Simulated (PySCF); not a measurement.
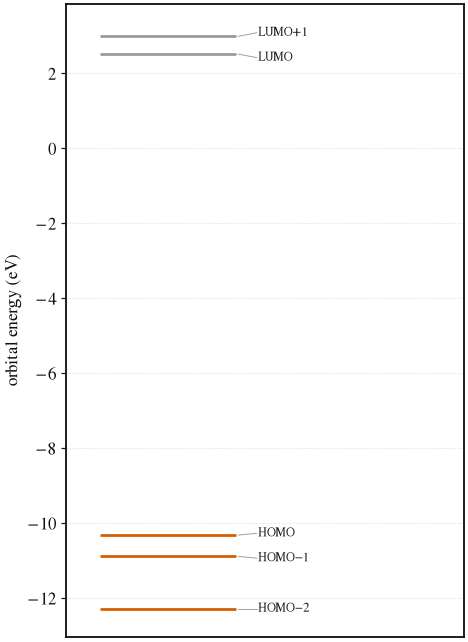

Hartree-Fock orbital energies near the frontier, HF/def2-SVPD in PySCF 2.14.0, at a PBE0-D3(BJ)/def2-SVP geometry (no frequency check), isolated molecule; empty levels in grey, levels within 0.03 eV side by side.

> Which molecule has this level scheme?
A. C₃H₈BP, SMILES C=CCBP
B. C₂H₇NSi, SMILES C=C[SiH2]N
C. Si₂H₄SF₂, SMILES F[SiH2]S[SiH2]F
D. CH₉BSi₂, SMILES B[SiH2]C[SiH3]

Option B. HOMO −10.32 eV, LUMO 2.52 eV, separation 12.83 eV.

Known limits of this run: one conformer of a flexible molecule; empty levels above zero depend strongly on the basis.

Timing: 4 timed runs behind this (TDDFT HF/def2-SVPD; inputs of 9 to 13 atoms) needed 7.2 to 17 s of wall time each, on one thread of Arm Neoverse V1 or Arm Neoverse V2. The hosts were shared with other jobs, which can slow a run.
